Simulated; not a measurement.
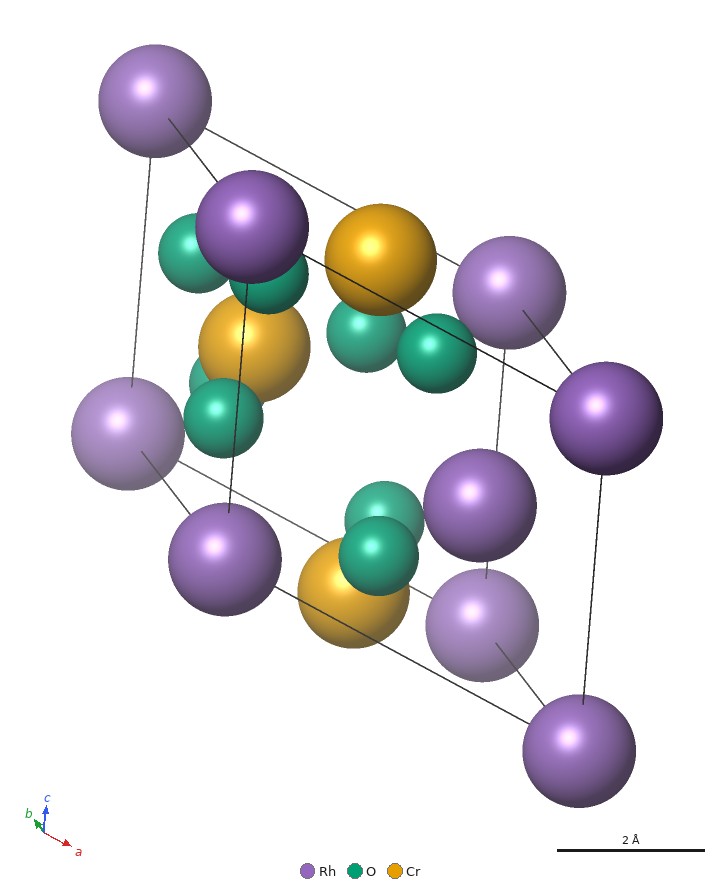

Structure drawing (spheres-only), viewed slightly off an axis. Atoms at the boundary of the simulation cell (the box) are drawn once for each face, edge or corner they touch.

```
CELL_PARAMETERS angstrom
-3.31188 3.31188 2.92088
3.31188 -3.31188 2.92088
3.31188 3.31188 -2.92088
ATOMIC_POSITIONS crystal
Rh 0.00000 0.00000 0.00000
Rh 0.75000 0.25000 0.50000
O 0.51100 0.33100 0.18000
O 0.08100 0.40100 0.32000
O 0.15100 0.33100 0.82000
O 0.08100 0.76100 0.68000
O 0.23900 0.91900 0.32000
O 0.66900 0.48900 0.82000
O 0.59900 0.91900 0.68000
O 0.66900 0.84900 0.18000
Cr 0.50000 0.50000 0.00000
Cr 0.25000 0.75000 0.50000
```

Computational set-up: DFT, PAW plane waves, LDA, plane waves up to 420 eV, an 8×8×8 k-point mesh, Fermi-Dirac smearing of 0.061 eV, no spin polarisation (a spin-restricted run, not always the ground state). The pressure of the cell is 31 GPa.

Question: Give the Bader charge of each element.

Answer: Cr +2.00 e; Rh +1.22 e; O -0.81 e.

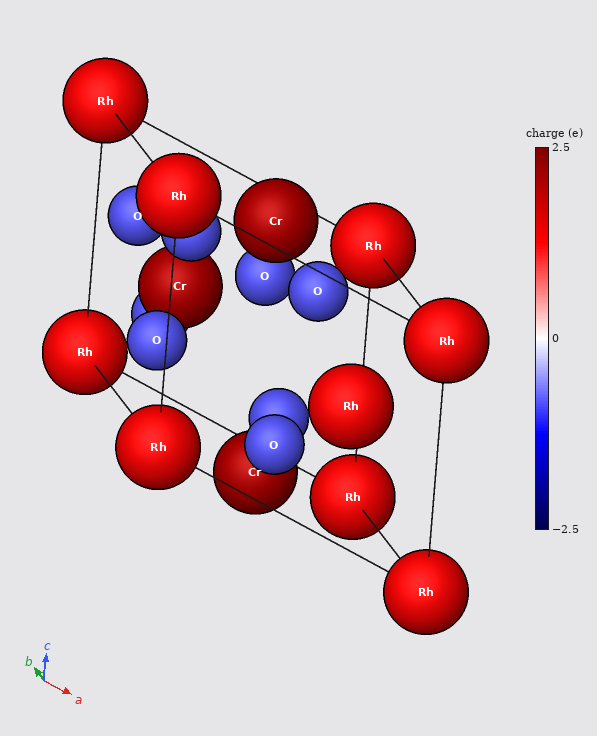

The atoms coloured by those charges.

The picture shows a generated cell, made by putting these elements into a known structure type (the compound may or may not exist in this form); the geometry isn't optimised. A calculation with the program used it as input.

At this level of theory the cell isn't at rest (compressed, at 31 GPa and force components up to 5.4 eV/Å), so its distances can differ from those at equilibrium, the more so the softer the solid.

Timing: the run behind this (12 atoms in its input) took 3.2 min (wall time) on one thread (processor not recorded). The program was a development build.
